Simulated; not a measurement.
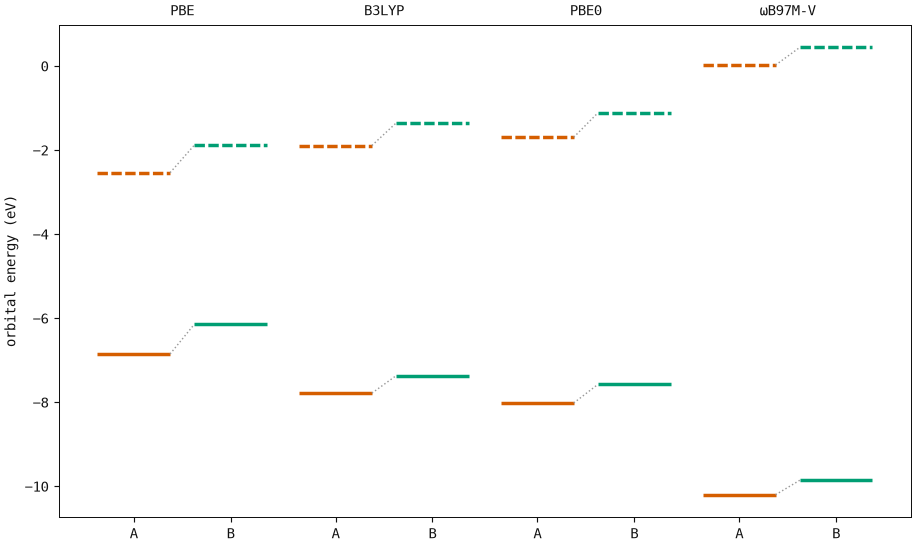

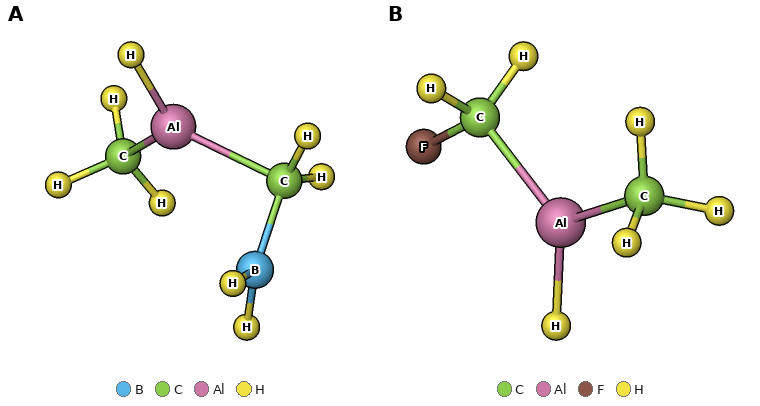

One change: A, C₂H₈AlB (SMILES B[CH2][AlH][CH3]), becomes B, C₂H₆AlF (SMILES [CH3][AlH][CH2]F). BH₂ on C is replaced by F. HOMO (solid) and LUMO (dashed) computed in def2-TZVPP at PBE0-D4/def2-TZVP geometries, both minima by their frequencies, gas phase. Empty levels above zero depend strongly on the basis.

> What does the change do to HOMO and LUMO?

PBE: the HOMO rises by 0.71 eV, the LUMO rises by 0.65 eV, and the separation goes from 4.31 to 4.26 eV. B3LYP: the HOMO rises by 0.41 eV, the LUMO rises by 0.54 eV, and the separation goes from 5.89 to 6.01 eV. PBE0: the HOMO rises by 0.44 eV, the LUMO rises by 0.58 eV, and the separation goes from 6.32 to 6.46 eV. ωB97M-V: the HOMO rises by 0.35 eV, the LUMO rises by 0.42 eV, and the separation goes from 10.22 to 10.30 eV.

> Do the functionals agree on the effect?

They agree on the direction for both levels; the HOMO shift lies between 0.35 and 0.71 eV and the LUMO shift between 0.42 and 0.65 eV, while the separations themselves differ by up to 6.0 eV between functionals.

Known limits of this run: one conformer of each flexible molecule.
